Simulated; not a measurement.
# WS2 in MoS2: predicting the transmission of electrons through a thicker layer

Set-up. Plane waves with PAW datasets, r2SCAN. A layer of WS2 (3R layers) is set into MoS2 (3R layers), which serves as both leads, on a net of side 3.17 Å (strains of 0.0 and 0.0 % against typed lattice constants near PBE's; against this functional's own they differ, even in sign), with spacings from relaxations of each crystal under D3(BJ); the joins are as laid, not relaxed. T is the transmission of one spin for electrons 0.15 eV into the lead's conduction band (from the first grid energy with a channel), at one wavevector off the zone centre across the current, summed over the channels open there; d is the cell's length less the lead's stretch. The conduction offset, layer less lead, is +0.30 eV between the band edges, whatever their valley.

What is known so far:

| stack (planes) | d (Å) | T |
| --- | --- | --- |
| MoS2 12 / WS2 3 | 6.18 | 0.55 |
| MoS2 12 / WS2 6 | 12.37 | 0.18 |

Q: A further stack, MoS2 12 / WS2 9, has d = 18.56 Å. Fit T ∝ exp(−βd) to the rows shown and predict its T.

A: Through two points, β = ln(0.55 / 0.18) / (12.37 − 6.18) = 1.12 / 6.19 = 0.180 Å⁻¹. From the last point shown, T = 0.18 × exp(−0.180 × 6.19) = 0.059.

**The withheld run.** The run gave T = 0.0523. The prediction is 1.13 times that, too high by 13 %.

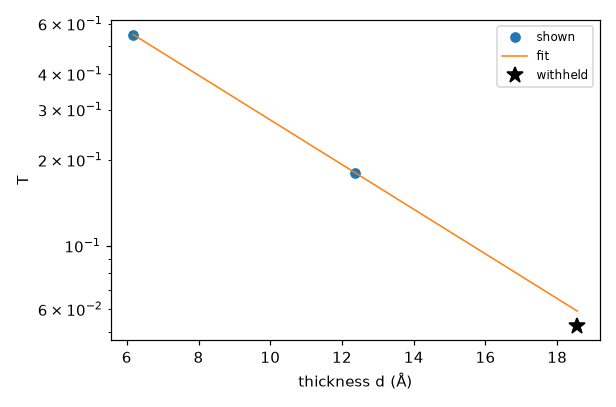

Fit and withheld run.

**Limits.** The energy is tied to a grid of 0.06 eV, and to each cell's own Fermi level, so its depth in the band drifts by up to a step between stacks, which bends ln T. Semilocal functionals make gaps too small, often by an eV or more, which enters masses, offsets and β. No spin-orbit coupling. Series are chosen for lead steps under 40 meV (30 for wells), a barrier that blocks and a steady trend in the rows shown; the data set holds 236 series of this kind, and not all pass.

Wall times in the study that this comes from, which may hold more runs than are used here, all on 4 threads of AMD EPYC 9R45 (Zen 5), shared host:

| run | level | formula | atoms | k-mesh | cutoff | runs | wall time |
| --- | --- | --- | --- | --- | --- | --- | --- |
| cell relaxation | r2SCAN+D3(BJ) | WS2 | 9 | 8×8×2 | 500 eV | 1 | 7.8 s |
| SCF and bands | r2SCAN | WS2 | 9 | 12×12×2 | 500 eV | 1 | 13 s |
| cell relaxation | r2SCAN+D3(BJ) | MoS2 | 9 | 8×8×2 | 500 eV | 1 | 7.4 s |
| SCF and bands | r2SCAN | MoS2 | 9 | 12×12×2 | 500 eV | 1 | 13 s |
| SCF and transmission | r2SCAN | Mo4WS10 | 15 | 12×12×1 | 500 eV | 1 | 16 s |
| SCF and transmission | r2SCAN | Mo2WS6 | 18 | 12×12×1 | 500 eV | 1 | 11 s |
| SCF, transmission and DOS | r2SCAN | Mo4W3S14 | 21 | 12×12×1 | 500 eV | 2 | 33 to 35 s each |
| align-bands (post-processing) | r2SCAN | Mo4W3S14 | 21 | – | – | 1 | 0.06 s |
| relaxation of atoms | r2SCAN+D3(BJ) | Mo4W3S14 | 21 | 12×12×1 | 500 eV | 1 | 42 s |
